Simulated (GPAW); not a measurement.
Molecular dynamics, with input and output: CH₂BrCl

System: CH₂BrCl, SMILES ClCBr.
Method: PBE/sz(dzp), RKS, scalar-relativistic datasets (GPAW 26.7.0).

The geometry comes from this level: GFN2-xTB.

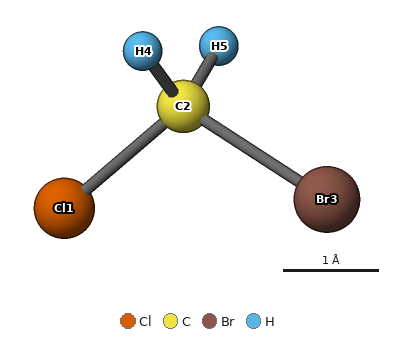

Fig. 1: The starting structure (ball-and-stick view, seen at a tilt; atoms are numbered from 1 in the order of the input). Bond lengths as drawn: Br–C 1.94 Å, C–Cl 1.77 Å and C–H 1.09 Å.

Input file (run.py)
```python
import numpy as np
from ase import units
from ase.io import read
from ase.md.velocitydistribution import MaxwellBoltzmannDistribution, Stationary, ZeroRotation
from ase.md.verlet import VelocityVerlet
from gpaw import GPAW

# Set up the molecule
mol = read('molecule.xyz')
mol.set_cell([12.0, 12.0, 12.0])
mol.center()

# DFT calculator
calc = GPAW(mode='lcao',
            basis='sz(dzp)',
            h=0.16,
            xc='PBE',
            maxiter=100,
            symmetry='off',
            txt='molecule.txt')
mol.calc = calc

rng = np.random.default_rng(799)
MaxwellBoltzmannDistribution(mol, temperature_K=500, rng=rng)
Stationary(mol)
ZeroRotation(mol)
dyn = VelocityVerlet(mol, timestep=0.25 * units.fs, trajectory='md.traj', logfile='-')
dyn.run(20)
```

File molecule.xyz
```
5

Cl    -1.624460     0.156590     0.530880
C      0.004970     0.050200    -0.164740
Br     1.312900    -0.605380     1.108210
H      0.321060     1.044990    -0.473940
H     -0.014470    -0.646400    -1.000410
```

Machine: 1 thread of Intel Xeon @ 2.50GHz (Skylake/Cascade Lake), 189 GiB of memory available, shared host.

Launch command:
```bash
python3 run.py
```

Log
```
DeprecationWarning: Use thermalize_momenta
Time[ps]      Etot[eV]     Epot[eV]     Ekin[eV]    T[K]
0.0000         -14.4136     -14.6268       0.2132   329.9
0.0003         -14.4134     -14.6082       0.1948   301.4
0.0005         -14.4134     -14.6088       0.1954   302.3
0.0007         -14.4135     -14.6289       0.2153   333.2
0.0010         -14.4137     -14.6666       0.2529   391.2
0.0013         -14.4140     -14.7182       0.3042   470.7
0.0015         -14.4144     -14.7787       0.3643   563.7
0.0018         -14.4147     -14.8423       0.4277   661.7
0.0020         -14.4150     -14.9037       0.4887   756.2
0.0022         -14.4152     -14.9578       0.5426   839.6
0.0025         -14.4153     -15.0010       0.5858   906.3
0.0028         -14.4153     -15.0311       0.6159   952.9
0.0030         -14.4152     -15.0474       0.6321   978.1
0.0032         -14.4151     -15.0496       0.6345   981.8
0.0035         -14.4149     -15.0391       0.6242   965.8
0.0037         -14.4148     -15.0179       0.6031   933.2
0.0040         -14.4146     -14.9882       0.5736   887.5
0.0043         -14.4144     -14.9523       0.5379   832.2
0.0045         -14.4143     -14.9128       0.4985   771.3
0.0047         -14.4141     -14.8720       0.4579   708.5
0.0050         -14.4140     -14.8323       0.4183   647.2
```

Trajectory as extended XYZ (Å, eV, eV/Å), 21 frames, from step=0 to step=20
```
5
Properties=species:S:1:pos:R:3:forces:R:3 step=0 time_fs=0.0 energy=-14.62681 temperature=329.9
Cl    4.5313    5.9573    6.4770   -3.4571   0.3025   1.2589
C     6.1608    5.8509    5.7814    0.4284  -0.7087   2.0825
Br    7.4687    5.1953    7.0543    1.7713  -0.7911   1.4005
H     6.4768    6.8457    5.4722    1.2075   3.5271  -1.4364
H     6.1413    5.1543    4.9457    0.0514  -2.3349  -3.2716
5
Properties=species:S:1:pos:R:3:forces:R:3 step=1 time_fs=0.2 energy=-14.60823 temperature=301.4
Cl    4.5304    5.9573    6.4767   -3.4280   0.3237   1.2457
C     6.1605    5.8514    5.7825    0.4418  -0.4796   2.2797
Br    7.4690    5.1952    7.0543    1.7687  -0.7892   1.4076
H     6.4840    6.8423    5.4645    1.1776   3.4795  -1.4125
H     6.1413    5.1581    4.9523    0.0406  -2.5411  -3.4868
5
Properties=species:S:1:pos:R:3:forces:R:3 step=2 time_fs=0.5 energy=-14.60881 temperature=302.3
Cl    4.5295    5.9574    6.4764   -3.3982   0.3455   1.2327
C     6.1602    5.8519    5.7839    0.4843  -0.2262   2.3526
Br    7.4694    5.1951    7.0543    1.7673  -0.7880   1.4168
H     6.4918    6.8410    5.4561    1.1155   3.3345  -1.3567
H     6.1413    5.1604    4.9568    0.0316  -2.6715  -3.6132
5
Properties=species:S:1:pos:R:3:forces:R:3 step=3 time_fs=0.8 energy=-14.62886 temperature=333.2
Cl    4.5285    5.9574    6.4762   -3.3702   0.3649   1.2197
C     6.1600    5.8524    5.7853    0.5580   0.0357   2.2906
Br    7.4698    5.1950    7.0542    1.7677  -0.7881   1.4285
H     6.5004    6.8417    5.4468    1.0237   3.1037  -1.2687
H     6.1414    5.1611    4.9592    0.0240  -2.7185  -3.6406
5
Properties=species:S:1:pos:R:3:forces:R:3 step=4 time_fs=1.0 energy=-14.66659 temperature=391.2
Cl    4.5274    5.9575    6.4759   -3.3423   0.3855   1.2075
C     6.1598    5.8529    5.7868    0.6542   0.2814   2.0992
Br    7.4701    5.1949    7.0542    1.7688  -0.7884   1.4419
H     6.5095    6.8443    5.4367    0.9063   2.7996  -1.1522
H     6.1414    5.1602    4.9594    0.0181  -2.6790  -3.5668
5
Properties=species:S:1:pos:R:3:forces:R:3 step=5 time_fs=1.2 energy=-14.71824 temperature=470.7
Cl    4.5263    5.9576    6.4757   -3.3152   0.4013   1.1953
C     6.1596    5.8534    5.7885    0.7766   0.5064   1.7748
Br    7.4705    5.1947    7.0542    1.7715  -0.7901   1.4578
H     6.5192    6.8485    5.4260    0.7571   2.4319  -1.0087
H     6.1415    5.1577    4.9575    0.0134  -2.5562  -3.3939
5
Properties=species:S:1:pos:R:3:forces:R:3 step=6 time_fs=1.5 energy=-14.77868 temperature=563.7
Cl    4.5251    5.9576    6.4755   -3.2887   0.4186   1.1839
C     6.1595    5.8539    5.7902    0.9099   0.6883   1.3482
Br    7.4710    5.1946    7.0543    1.7748  -0.7916   1.4747
H     6.5293    6.8542    5.4147    0.5935   2.0368  -0.8493
H     6.1416    5.1536    4.9535    0.0107  -2.3588  -3.1357
5
Properties=species:S:1:pos:R:3:forces:R:3 step=7 time_fs=1.8 energy=-14.84234 temperature=661.7
Cl    4.5239    5.9577    6.4753   -3.2622   0.4350   1.1725
C     6.1594    5.8545    5.7920    1.0512   0.8263   0.8382
Br    7.4714    5.1945    7.0543    1.7787  -0.7933   1.4924
H     6.5398    6.8611    5.4028    0.4202   1.6295  -0.6818
H     6.1417    5.1482    4.9476    0.0100  -2.0990  -2.8084
5
Properties=species:S:1:pos:R:3:forces:R:3 step=8 time_fs=2.0 energy=-14.90367 temperature=756.2
Cl    4.5226    5.9578    6.4752   -3.2355   0.4503   1.1607
C     6.1594    5.8551    5.7938    1.1944   0.9201   0.2720
Br    7.4718    5.1943    7.0543    1.7827  -0.7948   1.5105
H     6.5505    6.8690    5.3906    0.2429   1.2196  -0.5009
H     6.1418    5.1414    4.9401    0.0110  -1.7968  -2.4343
5
Properties=species:S:1:pos:R:3:forces:R:3 step=9 time_fs=2.2 energy=-14.95783 temperature=839.6
Cl    4.5212    5.9579    6.4751   -3.2074   0.4643   1.1482
C     6.1594    5.8558    5.7957    1.3344   0.9734  -0.3250
Br    7.4723    5.1942    7.0544    1.7865  -0.7960   1.5283
H     6.5614    6.8776    5.3780    0.0617   0.8222  -0.3206
H     6.1419    5.1336    4.9311    0.0122  -1.4657  -2.0280
5
Properties=species:S:1:pos:R:3:forces:R:3 step=10 time_fs=2.5 energy=-15.00104 temperature=906.3
Cl    4.5198    5.9580    6.4749   -3.1753   0.4770   1.1349
C     6.1595    5.8565    5.7975    1.4670   0.9926  -0.9281
Br    7.4727    5.1940    7.0545    1.7891  -0.7965   1.5452
H     6.5723    6.8867    5.3653   -0.1132   0.4465  -0.1418
H     6.1420    5.1250    4.9209    0.0141  -1.1234  -1.6094
5
Properties=species:S:1:pos:R:3:forces:R:3 step=11 time_fs=2.8 energy=-15.03114 temperature=952.9
Cl    4.5184    5.9581    6.4748   -3.1409   0.4886   1.1201
C     6.1597    5.8572    5.7993    1.5882   0.9858  -1.5174
Br    7.4732    5.1939    7.0545    1.7913  -0.7966   1.5609
H     6.5832    6.8961    5.3525   -0.2718   0.1014   0.0257
H     6.1421    5.1156    4.9098    0.0153  -0.7850  -1.1939
5
Properties=species:S:1:pos:R:3:forces:R:3 step=12 time_fs=3.0 energy=-15.04735 temperature=978.1
Cl    4.5169    5.9582    6.4748   -3.1011   0.4991   1.1039
C     6.1600    5.8580    5.8010    1.6957   0.9582  -2.0764
Br    7.4737    5.1937    7.0546    1.7915  -0.7956   1.5748
H     6.5939    6.9055    5.3397   -0.4217  -0.2065   0.1794
H     6.1422    5.1058    4.8979    0.0147  -0.4610  -0.7922
5
Properties=species:S:1:pos:R:3:forces:R:3 step=13 time_fs=3.2 energy=-15.04960 temperature=981.8
Cl    4.5153    5.9584    6.4747   -3.0585   0.5082   1.0856
C     6.1603    5.8589    5.8027    1.7876   0.9175  -2.5976
Br    7.4742    5.1935    7.0547    1.7910  -0.7942   1.5869
H     6.6043    6.9148    5.3270   -0.5704  -0.4921   0.3427
H     6.1423    5.0957    4.8855    0.0153  -0.1526  -0.4089
5
Properties=species:S:1:pos:R:3:forces:R:3 step=14 time_fs=3.5 energy=-15.03910 temperature=965.8
Cl    4.5137    5.9585    6.4747   -3.0097   0.5161   1.0655
C     6.1607    5.8598    5.8041    1.8632   0.8679  -3.0724
Br    7.4747    5.1933    7.0548    1.7886  -0.7916   1.5967
H     6.6144    6.9238    5.3145   -0.6899  -0.7320   0.4769
H     6.1425    5.0855    4.8729    0.0143   0.1308  -0.0579
5
Properties=species:S:1:pos:R:3:forces:R:3 step=15 time_fs=3.8 energy=-15.01790 temperature=933.2
Cl    4.5120    5.9586    6.4747   -2.9550   0.5228   1.0430
C     6.1613    5.8607    5.8055    1.9217   0.8133  -3.4979
Br    7.4753    5.1932    7.0550    1.7845  -0.7880   1.6039
H     6.6241    6.9324    5.3023   -0.8002  -0.9433   0.6027
H     6.1426    5.0754    4.8603    0.0158   0.3864   0.2579
5
Properties=species:S:1:pos:R:3:forces:R:3 step=16 time_fs=4.0 energy=-14.98820 temperature=887.5
Cl    4.5103    5.9588    6.4747   -2.8942   0.5284   1.0183
C     6.1619    5.8617    5.8066    1.9638   0.7562  -3.8731
Br    7.4758    5.1930    7.0551    1.7786  -0.7833   1.6086
H     6.6333    6.9404    5.2904   -0.8962  -1.1247   0.7161
H     6.1428    5.0656    4.8478    0.0195   0.6152   0.5387
5
Properties=species:S:1:pos:R:3:forces:R:3 step=17 time_fs=4.2 energy=-14.95232 temperature=832.2
Cl    4.5086    5.9590    6.4747   -2.8272   0.5328   0.9914
C     6.1626    5.8627    5.8076    1.9903   0.6988  -4.1987
Br    7.4764    5.1928    7.0552    1.7708  -0.7776   1.6107
H     6.6420    6.9478    5.2790   -0.9912  -1.2801   0.8226
H     6.1429    5.0561    4.8357    0.0157   0.8193   0.7870
5
Properties=species:S:1:pos:R:3:forces:R:3 step=18 time_fs=4.5 energy=-14.91278 temperature=771.3
Cl    4.5067    5.9591    6.4747   -2.7532   0.5361   0.9622
C     6.1634    5.8637    5.8083    2.0025   0.6432  -4.4767
Br    7.4770    5.1926    7.0554    1.7614  -0.7711   1.6104
H     6.6500    6.9543    5.2680   -1.0692  -1.4084   0.9145
H     6.1431    5.0470    4.8240    0.0171   0.9879   0.9996
5
Properties=species:S:1:pos:R:3:forces:R:3 step=19 time_fs=4.8 energy=-14.87201 temperature=708.5
Cl    4.5049    5.9593    6.4747   -2.6715   0.5383   0.9309
C     6.1643    5.8648    5.8088    2.0008   0.5900  -4.7095
Br    7.4776    5.1923    7.0556    1.7504  -0.7638   1.6077
H     6.6575    6.9601    5.2577   -1.1315  -1.5112   0.9907
H     6.1433    5.0386    4.8129    0.0158   1.1341   1.1786
5
Properties=species:S:1:pos:R:3:forces:R:3 step=20 time_fs=5.0 energy=-14.83232 temperature=647.2
Cl    4.5030    5.9595    6.4748   -2.5823   0.5396   0.8977
C     6.1653    5.8659    5.8091    1.9857   0.5387  -4.9000
Br    7.4782    5.1921    7.0558    1.7373  -0.7555   1.6022
H     6.6642    6.9649    5.2479   -1.1791  -1.5882   1.0536
H     6.1435    5.0309    4.8025    0.0172   1.2631   1.3394
```

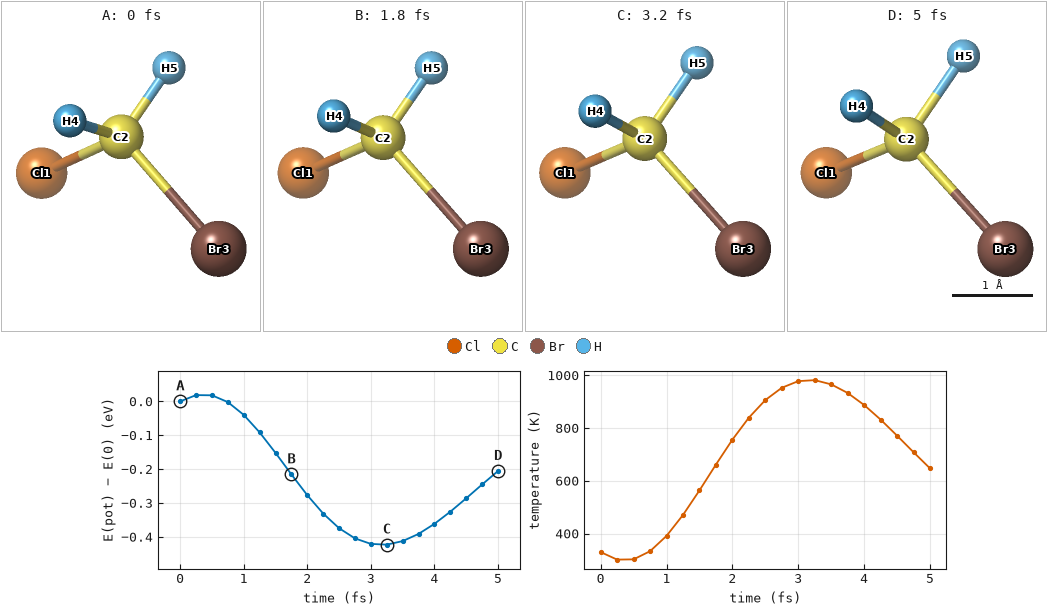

Fig. 2: Frames of the molecular dynamics (ball-and-stick, seen at a tilt) above the curves, on which the letters mark them. The trajectory kept here has 21 frames over 5 fs. The temperature starts at 330 K, ranges from 301 to 982 K and averages 870 K over the second half. The potential energy ends 0.206 eV below its first value. After an unweighted best fit of the last frame on the first, the root-mean-square displacement is 0.14 Å, and H4 has moved furthest (0.22 Å).

Key numbers

- outcome: finished
- mean temperature over the second half: 870 K
- trajectory: 21 frames kept, 5 fs
- basis functions (step not recorded): 14
- wall time: 7.1 min
- peak memory: 0.97 GiB

So short a trajectory is not equilibrated.
